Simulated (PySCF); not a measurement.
```tsv
atom	x (Å)	y (Å)	z (Å)
C	-0.7754	1.1960	0.7887
C	-0.5823	0.1596	-0.0252
C	0.7259	-0.1333	-0.7082
C	1.8571	-0.2554	0.2652
O	1.8871	-0.0901	1.4303
F	2.9950	-0.6051	-0.3957
C	-1.6452	-0.8208	-0.2995
O	-1.5854	-1.7956	-0.9701
F	-2.8145	-0.5063	0.3163
H	0.0103	1.9023	0.9944
H	-1.7200	1.3602	1.2788
H	0.6542	-1.0679	-1.2741
H	0.9887	0.6569	-1.4187
```

Geometry: GFN2-xTB.

Computed with PBE0/pcSseg-1, SCF density, gas phase, non-relativistic in PySCF.

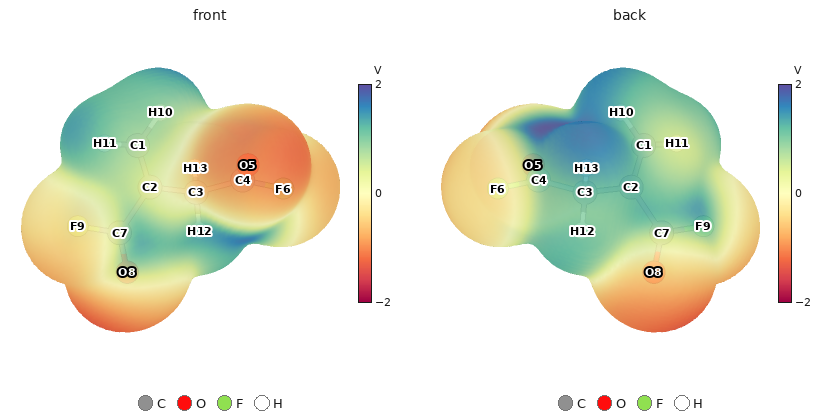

C5H4F2O2 (SMILES C=C(CC(=O)F)C(=O)F). The molecular electrostatic potential painted on the density surface at 0.002 e/bohr³, seen from the front and from behind; red is negative and blue positive.

> Describe the electrostatic potential map.

The most negative region (about −1.3 V) lies over O8, the most positive (about +1.8 V) over the π face of C4. O8 is a likely acceptor of a hydrogen bond.

> How polar is the molecule by this calculation?

Its dipole moment is 2.97 D.

Run time: the PBE0/pcSseg-1 NMR shielding run behind this (13 atoms in its input) needed 77 s of wall time on one thread (processor not recorded).
